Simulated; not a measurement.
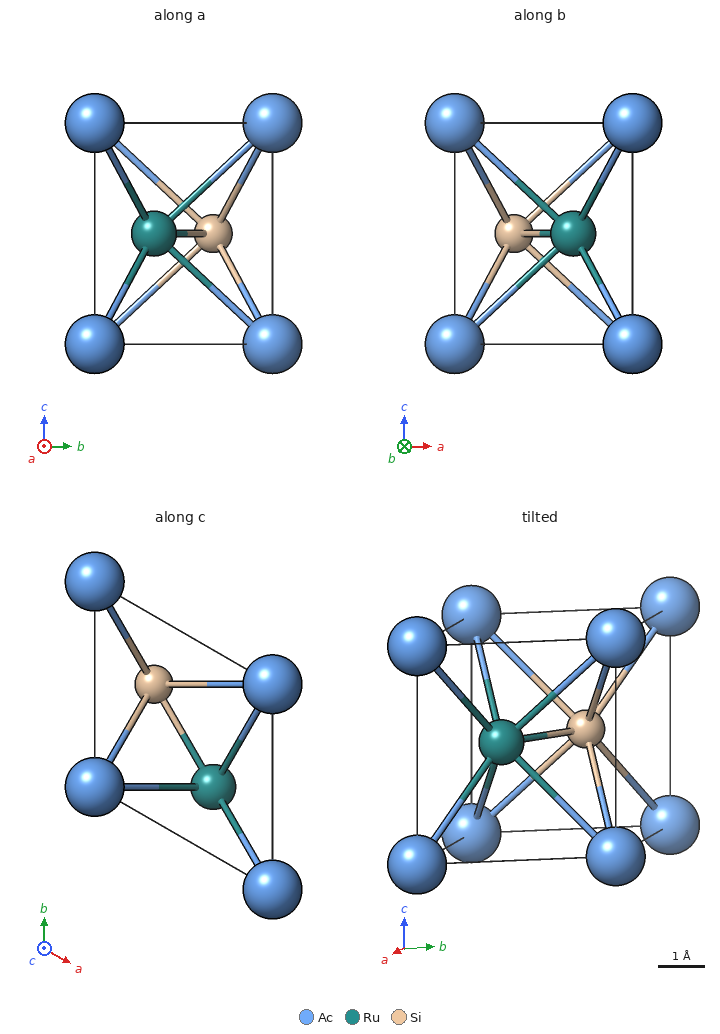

Drawn in the ball-and-stick manner and seen along the a axis, along the b axis, along the c axis and slightly off an axis. The conventional unit cell is drawn as a box.

Lattice parameters: a = 4.516 Å, b = 4.516 Å, c = 4.864 Å, α = 90.00°, β = 90.00°, γ = 120.00°. Put a along x and b in the xy plane.

**Write the structure as a POSCAR file.**

```
Ac Ru Si
1.0
     4.516    0.000    0.000
    -2.258    3.911    0.000
     0.000    0.000    4.864
Ac Ru Si
1 1 1
Direct
  0.0000 0.0000 0.0000
  0.6667 0.3333 0.5000
  0.3333 0.6667 0.5000
```

The initial geometry was a structure type filled with these elements by a generator (whether the compound takes this form wasn't checked). Earlier steps of the study may have refined or changed the cell and positions. A calculation with the program used it as input.

At this level of theory the cell isn't at rest (stretched, at -17 GPa), so its distances can differ from those at equilibrium, the more so the softer the solid.

Timing: the LDA single point behind this (3 atoms in its input) took 4.8 s (wall time) on 4 threads of Arm Neoverse N1. The command was `dft run input.yaml --threads 4 --pin off --max-ram 4096MiB --backend cpu --events-out ev --progress --plain --runs-dir out`. The host was shared, and the program was a development build.
